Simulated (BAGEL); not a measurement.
# One shape, several levels: triplet C5H8

We compute a comparison of 3 runs (UHF/3-21G, ROHF/6-31G*, ROHF/cc-pVDZ) of triplet C5H8. 

Program for the calculation: BAGEL 1.2.2.

### 1 Starting point

C5H8 has 13 atoms, charge 0, and is taken as a triplet. SMILES of the parent species: `C=CC1CC1`. Geometry: relaxed at PBE0-D4/def2-TZVP. This is one conformer, not always the lowest. That shape belongs to the parent species and isn't relaxed for this state.

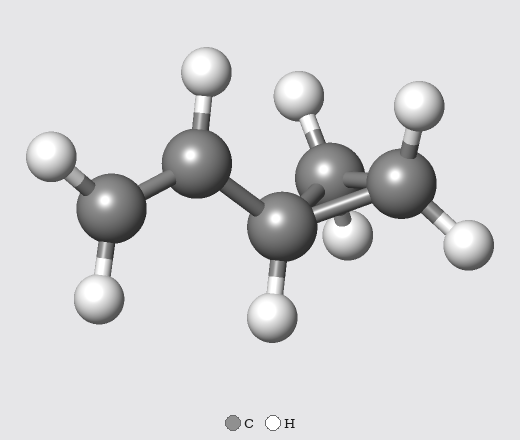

Viewed from a chosen angle; carbon grey, hydrogen white.

### 2 The energy at UHF/3-21G (density fitting with cc-pvqz-jkfit) (run 1)

input.json reads:

```json
{ "bagel": [

{
  "title": "molecule",
  "basis": "3-21g",
  "df_basis": "cc-pvqz-jkfit",
  "angstrom": true,
  "geometry": [
    { "atom": "C", "xyz": [      -1.966840,      -1.121820,      -0.028780 ] },
    { "atom": "C", "xyz": [      -1.085250,      -0.129870,      -0.000330 ] },
    { "atom": "C", "xyz": [       0.372200,      -0.292190,      -0.008270 ] },
    { "atom": "C", "xyz": [       1.225270,       0.720570,      -0.727410 ] },
    { "atom": "C", "xyz": [       1.229000,       0.678920,       0.762000 ] },
    { "atom": "H", "xyz": [      -3.032950,      -0.930950,      -0.021000 ] },
    { "atom": "H", "xyz": [      -1.650600,      -2.159610,      -0.061030 ] },
    { "atom": "H", "xyz": [      -1.444310,       0.898430,       0.031580 ] },
    { "atom": "H", "xyz": [       0.720780,      -1.319170,      -0.037990 ] },
    { "atom": "H", "xyz": [       0.713860,       1.542080,      -1.214400 ] },
    { "atom": "H", "xyz": [       2.096140,       0.356020,      -1.257370 ] },
    { "atom": "H", "xyz": [       0.720140,       1.471920,       1.296600 ] },
    { "atom": "H", "xyz": [       2.102550,       0.285670,       1.266380 ] }
  ]
},

{
  "title": "uhf",
  "nopen": 2
},

{
  "title": "print",
  "file": "orbitals.molden",
  "orbitals": true
}

]}
```

Run with:

```
BAGEL_NUM_THREADS=1 BAGEL input.json > input.out
```

The log of the run:

```text
* using 1 threads per process

  ===============================================================
  ===============================================================

  *** Geometry ***

  { "atom" : "C", "xyz" : [     -3.716789,     -2.119933,     -0.054386 ] },
  { "atom" : "C", "xyz" : [     -2.050825,     -0.245419,     -0.000624 ] },
  { "atom" : "C", "xyz" : [      0.703356,     -0.552159,     -0.015628 ] },
  { "atom" : "C", "xyz" : [      2.315425,      1.361680,     -1.374606 ] },
  { "atom" : "C", "xyz" : [      2.322473,      1.282973,      1.439971 ] },
  { "atom" : "H", "xyz" : [     -5.731445,     -1.759241,     -0.039684 ] },
[... 5 lines of this table left out ...]
  { "atom" : "H", "xyz" : [      1.360867,      2.781526,      2.450219 ] },
  { "atom" : "H", "xyz" : [      3.973244,      0.539838,      2.393111 ] },

  Number of auxiliary basis functions:      938

  Since a DF basis is specified, we compute 2- and 3-index integrals:
    o Being stored without compression. Storage requirement is 0.028 GB

  Number of basis functions:       61
  Number of electrons      :       38

    * METHOD: MOLECULE                             0.83

  *** Open-shell HF ***

  === Nuclear Repulsion ===
   163.7743322885

      * DIIS with orbital gradients will be used.

  === UHF iteration (3-21g) ===
      0       -192.58368335          0.03310339           0.21
      1       -192.69355882          0.01032884           0.20
      2       -192.71455146          0.00479462           0.20
      3       -192.72015183          0.00233545           0.20
      4       -192.72335617          0.00083968           0.19
      5       -192.72374463          0.00031341           0.19
[... 10 lines of this table left out ...]
     16       -192.72382589          0.00000002           0.19
     17       -192.72382589          0.00000001           0.19
    * SCF iteration converged.

    * S^2 (UHF) is 2.0254

    * Permanent dipole moment:
           (   -0.069057,    -0.012368,     0.000040) a.u.

    * METHOD: UHF                                  3.67

    * METHOD: PRINT                                0.01

  ===============================================================
```

It took 4.8 s on 1 thread of Arm Neoverse V2, shared host; peak memory 0.14 GiB.

### 3 A single-point energy at ROHF/6-31G(d) (density fitting with cc-pvqz-jkfit, spherical functions) (run 2)

calc.json reads:

```json
{ "bagel": [

{
  "title": "molecule",
  "basis": "6-31gs.json",
  "df_basis": "cc-pvqz-jkfit",
  "angstrom": "true",
  "geometry": [
    { "atom": "C", "xyz": [      -1.966840,      -1.121820,      -0.028780 ] },
    { "atom": "C", "xyz": [      -1.085250,      -0.129870,      -0.000330 ] },
    { "atom": "C", "xyz": [       0.372200,      -0.292190,      -0.008270 ] },
    { "atom": "C", "xyz": [       1.225270,       0.720570,      -0.727410 ] },
    { "atom": "C", "xyz": [       1.229000,       0.678920,       0.762000 ] },
    { "atom": "H", "xyz": [      -3.032950,      -0.930950,      -0.021000 ] },
    { "atom": "H", "xyz": [      -1.650600,      -2.159610,      -0.061030 ] },
    { "atom": "H", "xyz": [      -1.444310,       0.898430,       0.031580 ] },
    { "atom": "H", "xyz": [       0.720780,      -1.319170,      -0.037990 ] },
    { "atom": "H", "xyz": [       0.713860,       1.542080,      -1.214400 ] },
    { "atom": "H", "xyz": [       2.096140,       0.356020,      -1.257370 ] },
    { "atom": "H", "xyz": [       0.720140,       1.471920,       1.296600 ] },
    { "atom": "H", "xyz": [       2.102550,       0.285670,       1.266380 ] }
  ]
},

{
  "title": "rohf",
  "nopen": 2
},

{
  "title": "print",
  "file": "orbitals.molden",
  "orbitals": "true"
}

]}
```

The basis set 6-31G* is read from a file made from the Basis Set Exchange's data (not shown).

Run with:

```
BAGEL_NUM_THREADS=1 BAGEL calc.json > calc.out
```

The log of the run:

```text
* using 1 threads per process

  ===============================================================
  ===============================================================

  *** Geometry ***

  { "atom" : "C", "xyz" : [     -3.716789,     -2.119933,     -0.054386 ] },
  { "atom" : "C", "xyz" : [     -2.050825,     -0.245419,     -0.000624 ] },
  { "atom" : "C", "xyz" : [      0.703356,     -0.552159,     -0.015628 ] },
  { "atom" : "C", "xyz" : [      2.315425,      1.361680,     -1.374606 ] },
  { "atom" : "C", "xyz" : [      2.322473,      1.282973,      1.439971 ] },
  { "atom" : "H", "xyz" : [     -5.731445,     -1.759241,     -0.039684 ] },
  { "atom" : "H", "xyz" : [     -3.119182,     -4.081071,     -0.115330 ] },
  { "atom" : "H", "xyz" : [     -2.729350,      1.697787,      0.059678 ] },
  { "atom" : "H", "xyz" : [      1.362077,     -2.492870,     -0.071791 ] },
  { "atom" : "H", "xyz" : [      1.349000,      2.914109,     -2.294883 ] },
  { "atom" : "H", "xyz" : [      3.961131,      0.672780,     -2.376085 ] },
  { "atom" : "H", "xyz" : [      1.360867,      2.781526,      2.450219 ] },
  { "atom" : "H", "xyz" : [      3.973244,      0.539838,      2.393111 ] },

  Number of auxiliary basis functions:      938

  Since a DF basis is specified, we compute 2- and 3-index integrals:
    o Being stored without compression. Storage requirement is 0.055 GB

  Number of basis functions:       86
  Number of electrons      :       38

    * METHOD: MOLECULE                             0.93

  *** Open-shell HF ***

  === Nuclear Repulsion ===
   163.7743322885

      * DIIS with orbital gradients will be used.

  === ROHF iteration (6-31gs.json) ===
      0       -193.63082776          0.02938653           0.29
      1       -193.76625513          0.01025914           0.29
      2       -193.79073036          0.00455466           0.28
      3       -193.79744632          0.00214644           0.27
      4       -193.80102892          0.00096394           0.28
      5       -193.80189685          0.00041396           0.29
      6       -193.80207857          0.00004145           0.28
      7       -193.80215042          0.00001694           0.31
      8       -193.80215284          0.00000644           0.30
      9       -193.80215221          0.00000217           0.32
     10       -193.80215245          0.00000075           0.29
     11       -193.80215258          0.00000026           0.30
     12       -193.80215266          0.00000005           0.29
     13       -193.80215268          0.00000002           0.28
     14       -193.80215268          0.00000001           0.28
    * SCF iteration converged.

    * S^2 (ROHF) is 2.0000

    * Permanent dipole moment:
           (   -0.059406,    -0.010285,    -0.000017) a.u.

    * METHOD: ROHF                                 4.63

    * METHOD: PRINT                                0.01

  ===============================================================
```

It took 6 s on 1 thread of Arm Neoverse V2, shared host; peak memory 0.2 GiB.

### 4 A single-point energy at ROHF/cc-pVDZ (density fitting with cc-pvqz-jkfit) (run 3)

job.json reads:

```json
{ "bagel": [

{
  "title": "molecule",
  "basis": "cc-pvdz.json",
  "df_basis": "cc-pvqz-jkfit",
  "angstrom": true,
  "geometry": [
    { "atom": "C", "xyz": [      -1.966840,      -1.121820,      -0.028780 ] },
    { "atom": "C", "xyz": [      -1.085250,      -0.129870,      -0.000330 ] },
    { "atom": "C", "xyz": [       0.372200,      -0.292190,      -0.008270 ] },
    { "atom": "C", "xyz": [       1.225270,       0.720570,      -0.727410 ] },
    { "atom": "C", "xyz": [       1.229000,       0.678920,       0.762000 ] },
    { "atom": "H", "xyz": [      -3.032950,      -0.930950,      -0.021000 ] },
    { "atom": "H", "xyz": [      -1.650600,      -2.159610,      -0.061030 ] },
    { "atom": "H", "xyz": [      -1.444310,       0.898430,       0.031580 ] },
    { "atom": "H", "xyz": [       0.720780,      -1.319170,      -0.037990 ] },
    { "atom": "H", "xyz": [       0.713860,       1.542080,      -1.214400 ] },
    { "atom": "H", "xyz": [       2.096140,       0.356020,      -1.257370 ] },
    { "atom": "H", "xyz": [       0.720140,       1.471920,       1.296600 ] },
    { "atom": "H", "xyz": [       2.102550,       0.285670,       1.266380 ] }
  ]
},

{
  "title": "rohf",
  "nopen": 2
},

{
  "title": "print",
  "file": "orbitals.molden",
  "orbitals": true
}

]}
```

The basis set cc-pVDZ is read from a file made from the Basis Set Exchange's data (not shown).

Run with:

```
BAGEL_NUM_THREADS=1 BAGEL job.json > job.out
```

The log of the run:

```text
* using 1 threads per process

  ===============================================================
  ===============================================================

  *** Geometry ***

  { "atom" : "C", "xyz" : [     -3.716789,     -2.119933,     -0.054386 ] },
  { "atom" : "C", "xyz" : [     -2.050825,     -0.245419,     -0.000624 ] },
  { "atom" : "C", "xyz" : [      0.703356,     -0.552159,     -0.015628 ] },
  { "atom" : "C", "xyz" : [      2.315425,      1.361680,     -1.374606 ] },
  { "atom" : "C", "xyz" : [      2.322473,      1.282973,      1.439971 ] },
  { "atom" : "H", "xyz" : [     -5.731445,     -1.759241,     -0.039684 ] },
  { "atom" : "H", "xyz" : [     -3.119182,     -4.081071,     -0.115330 ] },
  { "atom" : "H", "xyz" : [     -2.729350,      1.697787,      0.059678 ] },
  { "atom" : "H", "xyz" : [      1.362077,     -2.492870,     -0.071791 ] },
  { "atom" : "H", "xyz" : [      1.349000,      2.914109,     -2.294883 ] },
  { "atom" : "H", "xyz" : [      3.961131,      0.672780,     -2.376085 ] },
  { "atom" : "H", "xyz" : [      1.360867,      2.781526,      2.450219 ] },
  { "atom" : "H", "xyz" : [      3.973244,      0.539838,      2.393111 ] },

  Number of auxiliary basis functions:      938

  Since a DF basis is specified, we compute 2- and 3-index integrals:
    o Being stored without compression. Storage requirement is 0.091 GB

  Number of basis functions:      110
  Number of electrons      :       38

    * METHOD: MOLECULE                             1.00

  *** Open-shell HF ***

  === Nuclear Repulsion ===
   163.7743322885

      * DIIS with orbital gradients will be used.

  === ROHF iteration (cc-pvdz.json) ===
      0       -193.61013742          0.02529490           0.37
      1       -193.77738961          0.00981125           0.39
      2       -193.80609839          0.00444987           0.38
      3       -193.81355794          0.00184974           0.37
      4       -193.81740106          0.00081050           0.37
      5       -193.81834093          0.00035041           0.38
      6       -193.81853882          0.00004381           0.41
      7       -193.81860904          0.00001586           0.40
      8       -193.81861228          0.00000684           0.37
      9       -193.81861203          0.00000224           0.40
     10       -193.81861238          0.00000083           0.38
     11       -193.81861258          0.00000030           0.37
     12       -193.81861266          0.00000008           0.37
     13       -193.81861270          0.00000003           0.37
     14       -193.81861271          0.00000001           0.37
    * SCF iteration converged.

    * S^2 (ROHF) is 2.0000

    * Permanent dipole moment:
           (   -0.079372,    -0.013468,    -0.000093) a.u.

    * METHOD: ROHF                                 6.10

    * METHOD: PRINT                                0.02

  ===============================================================
```

It took 7.5 s on 1 thread of Arm Neoverse V2, shared host; peak memory 0.26 GiB.

### 5 Overview of the runs

```csv
run,level,energy (Eh),dipole moment (D),⟨S²⟩,wall time
1,UHF/3-21G (density fitting with cc-pvqz-jkfit),-192.723826,0.18,2.025,4.8 s
2,"ROHF/6-31G* (density fitting with cc-pvqz-jkfit, spherical functions)",-193.802153,0.15,2.000,6 s
3,ROHF/cc-pVDZ (density fitting with cc-pvqz-jkfit),-193.818613,0.20,2.000,7.5 s
```

### 6 Summary of results

| quantity | value |
| --- | --- |
| run 3: total energy | -193.81861 Eh |
| run 3: dipole moment | 0.20 D |
| run 3: ⟨S²⟩ | 2.000 |

What this shows: The dipole moment (its size) runs from 0.15 D (ROHF/6-31G*) to 0.20 D (ROHF/cc-pVDZ). All runs together took 18 s, the longest 7.5 s.
